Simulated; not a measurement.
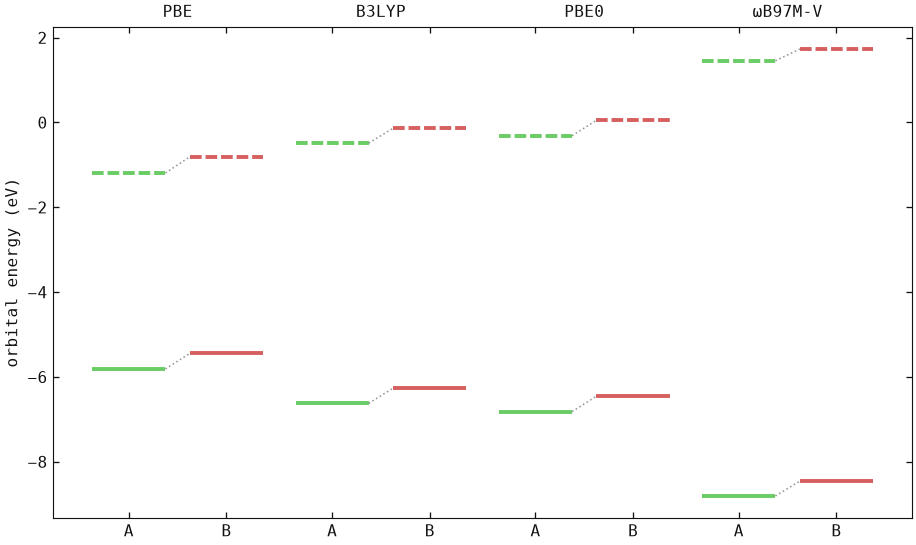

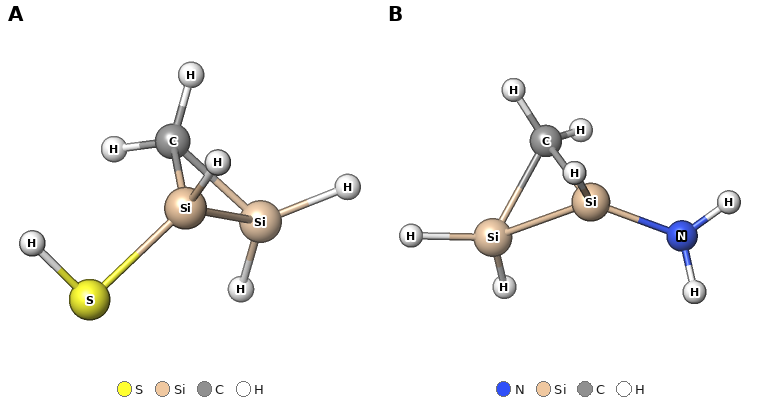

One change: A, CH₆SSi₂ (SMILES S[Si@@H]1C[SiH2]1), becomes B, CH₇NSi₂ (SMILES N[Si@H]1C[SiH2]1). SH on Si is replaced by NH₂. HOMO (solid) and LUMO (dashed) computed in def2-TZVPP at PBE0-D4/def2-TZVP geometries, both minima by their frequencies, gas phase. Empty levels above zero depend strongly on the basis.

What does the change do to HOMO and LUMO?

PBE: the HOMO rises by 0.37 eV, the LUMO rises by 0.38 eV, and the separation goes from 4.62 to 4.64 eV. B3LYP: the HOMO rises by 0.36 eV, the LUMO rises by 0.35 eV, and the separation goes from 6.14 to 6.13 eV. PBE0: the HOMO rises by 0.37 eV, the LUMO rises by 0.37 eV, and the separation goes from 6.51 to 6.51 eV. ωB97M-V: the HOMO rises by 0.35 eV, the LUMO rises by 0.28 eV, and the separation goes from 10.26 to 10.19 eV.

Do the functionals agree on the effect?

They agree on the direction for both levels; the HOMO shift lies between 0.35 and 0.37 eV and the LUMO shift between 0.28 and 0.38 eV, while the separations themselves differ by up to 5.6 eV between functionals.
